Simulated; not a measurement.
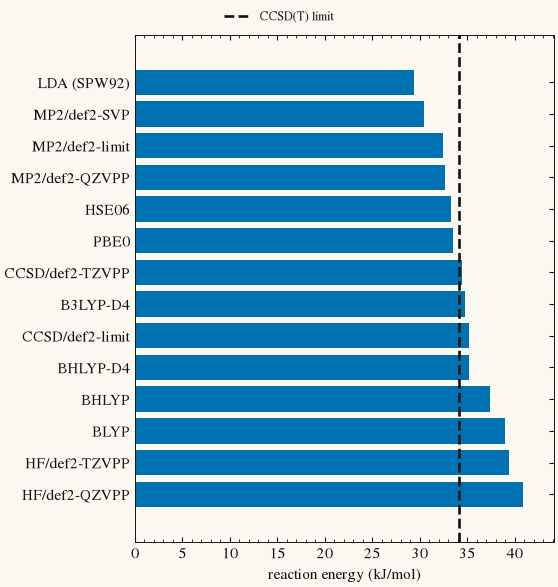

Electronic reaction energy of Si₂H₂OF₂ (F[Si]1(F)O[SiH2]1) + H₂O (O) → Si₂H₃O₂F (O[Si]1(F)O[SiH2]1) + HF (F) (SMILES in brackets) at several levels (functionals in def2-TZVPP unless a basis is named), isolated molecules at PBE0-D4 triple-zeta geometries, minima by their frequencies, no zero-point or thermal terms. The line is frozen-core CCSD(T) at the basis limit (MP2 extrapolated from triple and quadruple zeta, plus CCSD(T) less MP2 in a smaller set). No dispersion term is added to HSE06, PBE0, BHLYP and BLYP. The distance of MP2/def2-SVP, MP2/def2-QZVPP and CCSD/def2-TZVPP to the limit includes basis error.

Question: Which level comes closest to the line (CCSD(T) limit), and which misses most?

Answer: Closest CCSD/def2-TZVPP (34.5 kJ/mol), against 34.1 kJ/mol; farthest HF/def2-QZVPP (40.9 kJ/mol).

Question: What do zero-point energy and temperature add?

Answer: Zero-point change −2.6 kJ/mol; at 298.15 K and 1 bar the CCSD(T) limit plus thermal terms gives an enthalpy of reaction of 32.1 and a free energy of 33.3 kJ/mol (harmonic PBE0-D4 modes, ideal gas).
